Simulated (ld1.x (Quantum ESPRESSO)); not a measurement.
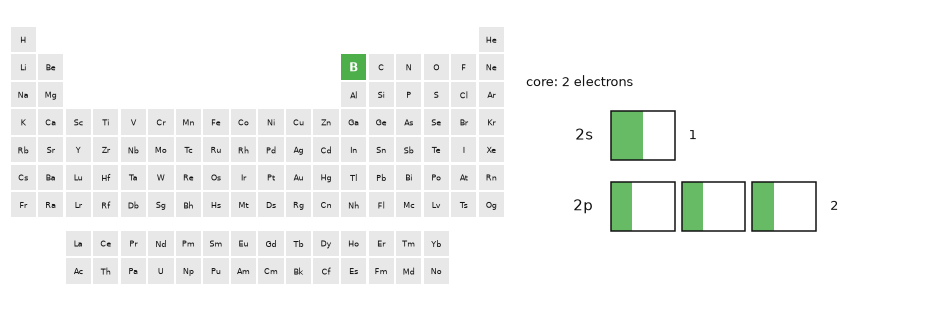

Left, the place of boron in the periodic table; right, the valence shells of the reference configuration: a box for each of the 2l + 1 orbitals, shaded by the share of the shell that is filled, with the electron count at the right.

# Pseudopotential generation for B (part 1 of 2)

System: boron (B, Z = 5), core [He], reference valence 2s1 2p2, valence charge 3.
Method: RRKJ potential, PBEsol, scalar-relativistic, made with ld1.x (Quantum ESPRESSO) 7.5.

**The input**
```
 &input
   title='B', zed=5., rel=1, dft='PBESOL', iswitch=3,
   config='[He] 2s1 2p2 3d-2',
   nld=3, rlderiv=4.55, eminld=-3.0, emaxld=5.0, deld=0.02
 /
 &inputp
   pseudotype=2, tm=.false., rho0=0.01, lloc=0,
   nlcc=.true., new_core_ps=.true.,
   file_pseudopw='B.UPF', file_wfcaegen='ae.wfc', file_wfcncgen='nc.wfc', file_beta='beta', file_chi='chi'
 /
3
2P  2  1   2.00   0.00  4.20  4.20  0.0
3D  3  2  -2.00   0.97  3.30  3.30  0.0
2S  1  0   1.00   0.00  1.25  1.25  0.0
 &test
   configts(1)='2s1 2p2'
 /
```

**Input of the test run**
```
 &input
   title='B', zed=5., rel=1, dft='PBESOL', iswitch=2,
   config='[He] 2s1 2p2 3d-2'
 /
 &test
   file_pseudo='B.UPF', nconf=8,
   configts(1)='2s1 2p2',
   configts(2)='2s2 2p1',
   configts(3)='2s2 2p0',
   configts(4)='2s1 2p0',
   configts(5)='2s2 2p0.5',
   configts(6)='2s2 2p1.3',
   configts(7)='2s1 2p1',
   configts(8)='2s0 2p3'
 /
```

Hardware: 1 CPU thread, shared host.

Launched with:
```bash
ld1.x < B.in > B.out
```

**Output**
```
     Program LD1 v.7.5
     --------------------------- All-electron run ----------------------------

     B
     scalar relativistic calculation

     atomic number is  5.00
     dft =PBESOL   lsd =0 sic =0 latt =0  beta=0.20 tr2=1.0E-14
     Exchange-correlation= PBESOL
                           (   1   4  10   8   0   0   0)
     mesh =1059 r(mesh) = 101.04461 a.u. xmin = -7.00 dx = 0.01250
     1 Ry =  13.60569312 eV, c = 137.03599908

     n l     nl                  e(Ry)          e(Ha)          e(eV)
     1 0     1S 1( 2.00)       -13.2806        -6.6403      -180.6920
     2 0     2S 1( 1.00)        -0.7237        -0.3619        -9.8468
     2 1     2P 1( 2.00)        -0.2952        -0.1476        -4.0167

     final scf error:  4.5E-15 reached in  35 iterations

     Etot =     -48.511915 Ry,     -24.255957 Ha,    -660.038223 eV

     Ekin =      48.309476 Ry,      24.154738 Ha,     657.283899 eV
     Encl =    -112.364667 Ry,     -56.182334 Ha,   -1528.799182 eV
     Eh   =      22.756330 Ry,      11.378165 Ha,     309.615642 eV
     Exc  =      -7.213053 Ry,      -3.606526 Ha,     -98.138581 eV

     normalization and overlap integrals

     s(1S/1S) =  1.000000  <r> =   0.3300  <r2> =    0.1480  r(max) =   0.2103
     s(2S/2S) =  1.000000  <r> =   1.9457  <r2> =    4.5611  r(max) =   1.5152
     s(2P/2P) =  1.000000  <r> =   2.2521  <r2> =    6.5448  r(max) =   1.5731

     ------------------------ End of All-electron run ------------------------

     --------------------- Generating NC pseudopotential ---------------------

      Generating local pot.: lloc=0, matching radius rcloc =   1.2500

      Computing core charge for nlcc:

       r > 0.66 : true rho core
      Core charge pseudized with two Bessel functions
      Integrated core pseudo-charge :   1.07

      Wfc   2P  rcut= 4.223  Estimated cut-off energy=       10.18 Ry
      This function has    0 nodes for 0 < r <    4.223

      Wfc   3D  rcut= 3.289  Estimated cut-off energy=       21.82 Ry
      This function has    0 nodes for 0 < r <    3.289

     ------------------- End of pseudopotential generation -------------------

     --------------------------- All-electron run ----------------------------

     B
     scalar relativistic calculation

     atomic number is  5.00
     dft =PBESOL   lsd =0 sic =0 latt =0  beta=0.20 tr2=1.0E-14
     Exchange-correlation= PBESOL
                           (   1   4  10   8   0   0   0)
     mesh =1059 r(mesh) = 101.04461 a.u. xmin = -7.00 dx = 0.01250
     1 Ry =  13.60569312 eV, c = 137.03599908

     n l     nl                  e(Ry)          e(Ha)          e(eV)
     1 0     1S 1( 2.00)       -13.2806        -6.6403      -180.6920
     2 0     2S 1( 1.00)        -0.7237        -0.3619        -9.8468
     2 1     2P 1( 2.00)        -0.2952        -0.1476        -4.0167

     final scf error:  4.5E-15 reached in  35 iterations

     Etot =     -48.511915 Ry,     -24.255957 Ha,    -660.038223 eV

     Ekin =      48.309476 Ry,      24.154738 Ha,     657.283899 eV
     Encl =    -112.364667 Ry,     -56.182334 Ha,   -1528.799182 eV
     Eh   =      22.756330 Ry,      11.378165 Ha,     309.615642 eV
     Exc  =      -7.213053 Ry,      -3.606526 Ha,     -98.138581 eV

     normalization and overlap integrals

     s(1S/1S) =  1.000000  <r> =   0.3300  <r2> =    0.1480  r(max) =   0.2103
     s(2S/2S) =  1.000000  <r> =   1.9457  <r2> =    4.5611  r(max) =   1.5152
     s(2P/2P) =  1.000000  <r> =   2.2521  <r2> =    6.5448  r(max) =   1.5731

     ------------------------ End of All-electron run ------------------------

     Computing logarithmic derivative in   4.52371
     Computing logarithmic derivative in   4.52371
     Computing the partial wave expansion
       no projector for channel:   0
     R is outside the sphere for l=    1 j= 0.00
     R is outside the sphere for l=    2 j= 0.00

     ---------------------- Testing the pseudopotential ----------------------

     B
     scalar relativistic calculation

     atomic number is  5.00   valence charge is  3.00
     dft =PBESOL   lsd =0 sic =0 latt =0  beta=0.20 tr2=1.0E-14
     mesh =1059 r(mesh) = 101.04461 xmin = -7.00 dx = 0.01250

     n l     nl             e AE (Ry)        e PS (Ry)    De AE-PS (Ry)
     1 0     2S   1( 1.00)       -0.72373       -0.72373        0.00000
     2 1     2P   1( 2.00)       -0.29522       -0.29522       -0.00000

     eps = 4.7E-15  iter =  6

     Etot =     -48.511915 Ry,     -24.255957 Ha,    -660.038223 eV
     Etotps =    -6.315500 Ry,      -3.157750 Ha,     -85.926761 eV

     Ekin =       2.594684 Ry,       1.297342 Ha,      35.302481 eV
     Encl =      -8.647145 Ry,      -4.323573 Ha,    -117.650405 eV
     Ehrt =       3.609234 Ry,       1.804617 Ha,      49.106127 eV
     Ecxc =      -3.302128 Ry,      -1.651064 Ha,     -44.927739 eV
     (Ecc =      -1.802925 Ry,      -0.901462 Ha,     -24.530040 eV)
     Epseu=      -0.570146 Ry,      -0.285073 Ha,      -7.757225 eV

     ---------------------- End of pseudopotential test ----------------------
```

**Output of the test run (extracts)**
```
     ---------------------- Testing the pseudopotential ----------------------

     B
     scalar relativistic calculation

     atomic number is  5.00   valence charge is  3.00
     dft =PBESOL   lsd =0 sic =0 latt =0  beta=0.20 tr2=1.0E-14
     mesh =1059 r(mesh) = 101.04461 xmin = -7.00 dx = 0.01250

     n l     nl             e AE (Ry)        e PS (Ry)    De AE-PS (Ry)
     1 0     2S   1( 1.00)       -0.72373       -0.72373        0.00000
     2 1     2P   1( 2.00)       -0.29522       -0.29522        0.00000

     eps = 5.8E-15  iter =  9

     Etot =     -48.511915 Ry,     -24.255957 Ha,    -660.038223 eV
     Etotps =    -6.315501 Ry,      -3.157750 Ha,     -85.926764 eV

     Ekin =       2.594684 Ry,       1.297342 Ha,      35.302478 eV
     Encl =      -8.647145 Ry,      -4.323573 Ha,    -117.650405 eV
     Ehrt =       3.609234 Ry,       1.804617 Ha,      49.106127 eV
     Ecxc =      -3.302128 Ry,      -1.651064 Ha,     -44.927739 eV
     (Ecc =      -1.802925 Ry,      -0.901462 Ha,     -24.530040 eV)
     Epseu=      -0.570146 Ry,      -0.285073 Ha,      -7.757225 eV

     ---------------------- End of pseudopotential test ----------------------

     ---------------------- Testing the pseudopotential ----------------------

     B
     scalar relativistic calculation

     atomic number is  5.00   valence charge is  3.00
     dft =PBESOL   lsd =0 sic =0 latt =0  beta=0.20 tr2=1.0E-14
     mesh =1059 r(mesh) = 101.04461 xmin = -7.00 dx = 0.01250

     n l     nl             e AE (Ry)        e PS (Ry)    De AE-PS (Ry)
     1 0     2S   1( 2.00)       -0.68803       -0.66233       -0.02570  !
     2 1     2P   1( 1.00)       -0.26131       -0.24822       -0.01309  !

     eps = 1.3E-15  iter =  9

     Etot =     -48.939619 Ry,     -24.469810 Ha,    -665.857443 eV
     Etotps =    -6.736903 Ry,      -3.368452 Ha,     -91.660237 eV
     dEtot_ae =      -0.427705 Ry
     dEtot_ps =      -0.421403 Ry,   Delta E=      -0.006302 Ry

     Ekin =       2.049919 Ry,       1.024960 Ha,      27.890571 eV
     Encl =      -8.927973 Ry,      -4.463987 Ha,    -121.471268 eV
     Ehrt =       3.787365 Ry,       1.893682 Ha,      51.529725 eV
     Ecxc =      -3.378689 Ry,      -1.689344 Ha,     -45.969405 eV
     (Ecc =      -1.802925 Ry,      -0.901462 Ha,     -24.530040 eV)
     Epseu=      -0.267525 Ry,      -0.133762 Ha,      -3.639860 eV

     ---------------------- End of pseudopotential test ----------------------

     ---------------------- Testing the pseudopotential ----------------------

     B
     scalar relativistic calculation

     atomic number is  5.00   valence charge is  3.00
     dft =PBESOL   lsd =0 sic =0 latt =0  beta=0.20 tr2=1.0E-14
     mesh =1059 r(mesh) = 101.04461 xmin = -7.00 dx = 0.01250

     n l     nl             e AE (Ry)        e PS (Ry)    De AE-PS (Ry)
     1 0     2S   1( 2.00)       -1.42426       -1.34481       -0.07945  !
     2 1     2P   1( 0.00)       -0.97362       -0.87526       -0.09836  !

     eps = 5.7E-16  iter = 10

     Etot =     -48.341382 Ry,     -24.170691 Ha,    -657.718009 eV
     Etotps =    -6.185153 Ry,      -3.092576 Ha,     -84.153288 eV
     dEtot_ae =       0.170533 Ry
     dEtot_ps =       0.130348 Ry,   Delta E=       0.040184 Ry

     Ekin =       1.294503 Ry,       0.647251 Ha,      17.612607 eV
     Encl =      -6.541109 Ry,      -3.270555 Ha,     -88.996325 eV
     Ehrt =       1.975428 Ry,       0.987714 Ha,      26.877071 eV
     Ecxc =      -2.913974 Ry,      -1.456987 Ha,     -39.646642 eV
     (Ecc =      -1.802925 Ry,      -0.901462 Ha,     -24.530040 eV)

     ---------------------- End of pseudopotential test ----------------------

     ---------------------- Testing the pseudopotential ----------------------

     B
     scalar relativistic calculation

     atomic number is  5.00   valence charge is  3.00
     dft =PBESOL   lsd =0 sic =0 latt =0  beta=0.20 tr2=1.0E-14
     mesh =1059 r(mesh) = 101.04461 xmin = -7.00 dx = 0.01250

     n l     nl             e AE (Ry)        e PS (Ry)    De AE-PS (Ry)
     1 0     2S   1( 1.00)       -2.29896       -2.19551       -0.10345  !
     2 1     2P   1( 0.00)       -1.85728       -1.64737       -0.20991  !

     eps = 1.7E-15  iter =  8

     Etot =     -46.484682 Ry,     -23.242341 Ha,    -632.456312 eV
     Etotps =    -4.420247 Ry,      -2.210123 Ha,     -60.140523 eV
     dEtot_ae =       2.027233 Ry
     dEtot_ps =       1.895254 Ry,   Delta E=       0.131979 Ry

     Ekin =       0.767939 Ry,       0.383970 Ha,      10.448344 eV
     Encl =      -3.407483 Ry,      -1.703742 Ha,     -46.361169 eV
     Ehrt =       0.535741 Ry,       0.267870 Ha,       7.289127 eV
     Ecxc =      -2.316444 Ry,      -1.158222 Ha,     -31.516824 eV
     (Ecc =      -1.802925 Ry,      -0.901462 Ha,     -24.530040 eV)

     ---------------------- End of pseudopotential test ----------------------

     ---------------------- Testing the pseudopotential ----------------------

     B
     scalar relativistic calculation

     atomic number is  5.00   valence charge is  3.00
     dft =PBESOL   lsd =0 sic =0 latt =0  beta=0.20 tr2=1.0E-14
     mesh =1059 r(mesh) = 101.04461 xmin = -7.00 dx = 0.01250

     n l     nl             e AE (Ry)        e PS (Ry)    De AE-PS (Ry)
     1 0     2S   1( 2.00)       -1.03096       -0.98699       -0.04397  !
     2 1     2P   1( 0.50)       -0.58868       -0.54681       -0.04187  !

     eps = 4.7E-16  iter =  9

     Etot =     -48.729751 Ry,     -24.364876 Ha,    -663.002041 eV
     Etotps =    -6.539788 Ry,      -3.269894 Ha,     -88.978346 eV
     dEtot_ae =      -0.217837 Ry
     dEtot_ps =      -0.224287 Ry,   Delta E=       0.006451 Ry

     Ekin =       1.731954 Ry,       0.865977 Ha,      23.564441 eV
     Encl =      -7.808548 Ry,      -3.904274 Ha,    -106.240708 eV
     Ehrt =       2.847305 Ry,       1.423653 Ha,      38.739564 eV
     Ecxc =      -3.156887 Ry,      -1.578444 Ha,     -42.951636 eV
     (Ecc =      -1.802925 Ry,      -0.901462 Ha,     -24.530040 eV)
     Epseu=      -0.153613 Ry,      -0.076806 Ha,      -2.090008 eV

     ---------------------- End of pseudopotential test ----------------------

     ---------------------- Testing the pseudopotential ----------------------

     B
     scalar relativistic calculation

     atomic number is  5.00   valence charge is  3.00
     dft =PBESOL   lsd =0 sic =0 latt =0  beta=0.20 tr2=1.0E-14
     mesh =1059 r(mesh) = 101.04461 xmin = -7.00 dx = 0.01250

     n l     nl             e AE (Ry)        e PS (Ry)    De AE-PS (Ry)
     1 0     2S   1( 2.00)       -0.51340       -0.49287       -0.02053  !
     2 1     2P   1( 1.30)       -0.09855       -0.09321       -0.00534  !

     eps = 4.0E-15  iter = 11

     Etot =     -48.992867 Ry,     -24.496434 Ha,    -666.581914 eV
     Etotps =    -6.787522 Ry,      -3.393761 Ha,     -92.348947 eV
     dEtot_ae =      -0.480952 Ry
     dEtot_ps =      -0.472022 Ry,   Delta E=      -0.008931 Ry

     Ekin =       2.170474 Ry,       1.085237 Ha,      29.530809 eV
     Encl =      -9.495146 Ry,      -4.747573 Ha,    -129.188046 eV
     Ehrt =       4.338507 Ry,       2.169254 Ha,      59.028397 eV
     Ecxc =      -3.489972 Ry,      -1.744986 Ha,     -47.483489 eV
     (Ecc =      -1.802925 Ry,      -0.901462 Ha,     -24.530040 eV)
     Epseu=      -0.311386 Ry,      -0.155693 Ha,      -4.236618 eV

     ---------------------- End of pseudopotential test ----------------------
```

(Continued in part 2.) Outcome of the run: generated.

Cost: the calculation behind this took 0.65 s of wall time on one thread (processor not recorded).
